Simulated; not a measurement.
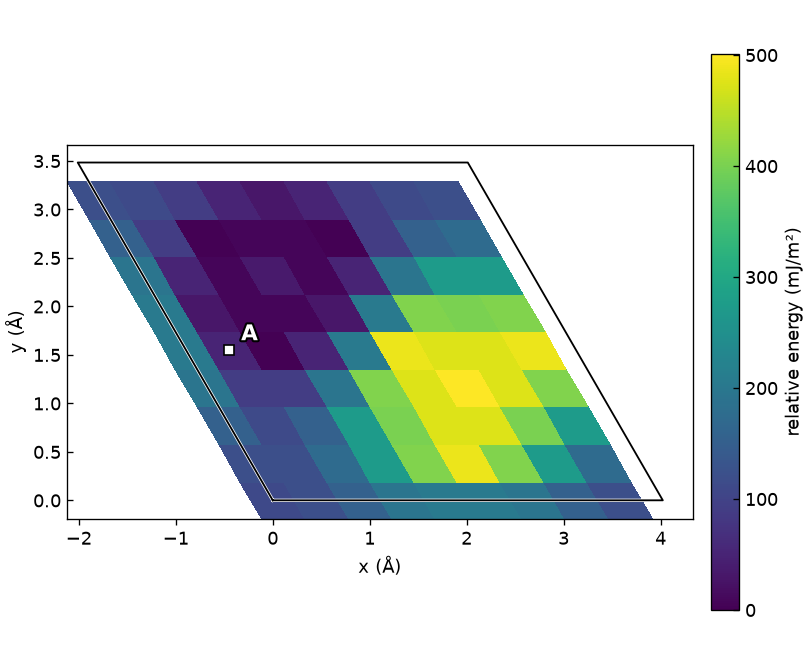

A bilayer of two Ge sheets of the honeycomb type (4 atoms in the cell). The upper layer of a bilayer is slid over the lower one; relaxed at each slide: the heights of all atoms; the origin of the map has Ge4 above Ge1. Places are given modulo a cell vector. The map is drawn in real space over the plane of the slide. Grid: 9 × 9 points; 19 points were computed and 62 follow by symmetry. All energies are given in mJ/m² relative to the lowest grid point. The relaxed layer distance jumps between some neighbouring points. The calculation used an electronic-structure code, DFT PBE+D3(BJ), scalar-relativistic, plane waves, PAW. Settings: cutoff 420 eV, k-mesh 9×9×1, gaussian smearing 0.1 eV, no spin polarisation.

The picture shows one coloured cell a grid point, the outline of one cell of the plane, the point A.

Which way does the force act at A, and how strong is it?

A, at (1/9, 4/9) of the cell vectors, is not a stationary point. The computed force is 0.25 eV/Å in the plane, pointing up and right in the picture (components 0.19 and 0.16 eV/Å, for the cell of 14.01 Å², or 280 mJ/m² for each Å).

PAW datasets: the set soft_1.

Timing: a run of the calculation behind this (4 atoms in its input) took 41 min on one thread of Arm Neoverse V1. Command: `dft run input.yaml --threads 1 --pin off --max-ram 3072MiB --backend cpu --events-out ev --progress --plain --runs-dir out`. The host was shared, and the program was a development build.
